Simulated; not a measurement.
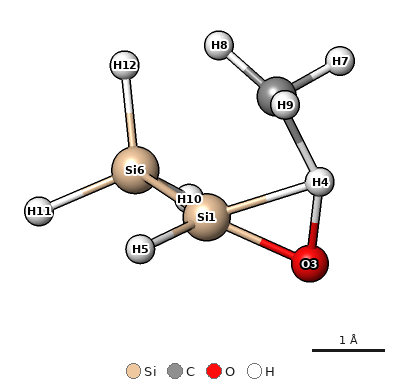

This is the input geometry for a constrained relaxation of CH8OSi2. A ball-and-stick model, seen from a free direction.

The reaction that was planned forms C2–H4 and breaks Si1–C2, O3–H4 (atoms numbered from 1 in input order).

Method: RKS PBE0-D4/def2-SVP.

The input:
```yaml
crystal:
  periodic: [false, false, false]
  atoms:
    - {symbol: Si, position_ang: [-0.857400, -0.180400, 0.258900]}
    - {symbol: C, position_ang: [1.036300, -0.497200, 1.280100]}
    - {symbol: O, position_ang: [-0.963100, -1.754700, 0.245400]}
    - {symbol: H, position_ang: [0.138900, -1.477800, 0.837500]}
    - {symbol: H, position_ang: [-1.620500, 0.549500, 1.278400]}
    - {symbol: Si, position_ang: [-0.539000, 0.950600, -1.716100]}
    - {symbol: H, position_ang: [1.816400, -1.158600, 0.898200]}
    - {symbol: H, position_ang: [1.429600, 0.503400, 1.125200]}
    - {symbol: H, position_ang: [0.942800, -0.629300, 2.353300]}
    - {symbol: H, position_ang: [-0.623900, 0.090200, -2.898200]}
    - {symbol: H, position_ang: [-1.540900, 2.007400, -1.899100]}
    - {symbol: H, position_ang: [0.780500, 1.596800, -1.763500]}
basis:
  gaussian: {orbitals: def2-SVP}
hamiltonian: {xc: pbe0, dispersion: d4}
relax: {f_tol: 0.08, max_steps: 120, escape_saddle: false, constraints: [{distance: [1, 3]}, {distance: [0, 1]}, {distance: [2, 3]}]}
```

Q: What does the optimiser find from here?

A: H8 moves most after the best rigid fit: 1.12 Å. Largest moves by element: H 1.12 Å, C 0.17 Å, O 0.15 Å, Si 0.15 Å. Among the contacts that change: Si1–O3 1.578 → 1.629 Å, Si1–Si6 2.298 → 2.349 Å, Si1–H5 1.468 → 1.498 Å, Si6–H10 1.465 → 1.494 Å. Bond angles that change, for instance: H4–C2–H9 99.9° → 126.8°, H4–C2–H8 146.3° → 122.3°, H4–C2–H7 85.6° → 67.2°. Among other motions, groups turn about Si1–Si6 by about 40°. The optimiser took 18 steps.

The structure at the end:

```xyz
12

Si   -0.8780   -0.1234    0.3357
C     1.0897   -0.5801    1.1412
O    -1.0894   -1.7388    0.3309
H     0.0787   -1.4850    0.7921
H    -1.5794    0.7074    1.3666
Si   -0.5602    1.0836   -1.6545
H     1.3444   -1.6329    1.4008
H     1.8590   -0.2545    0.4263
H     1.1790   -0.0245    2.0864
H     0.2040    0.2462   -2.6280
H    -1.8705    1.4806   -2.2550
H     0.2225    2.3213   -1.3423
```

After the run, drawn alike:

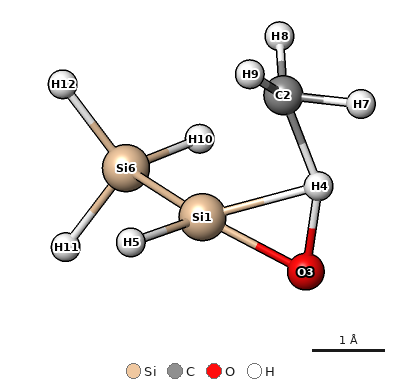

Timing: the PBE0-D4/def2-SVP run behind this (12 atoms in its input) took 23 s on 4 threads (processor not recorded). The program was a development build.
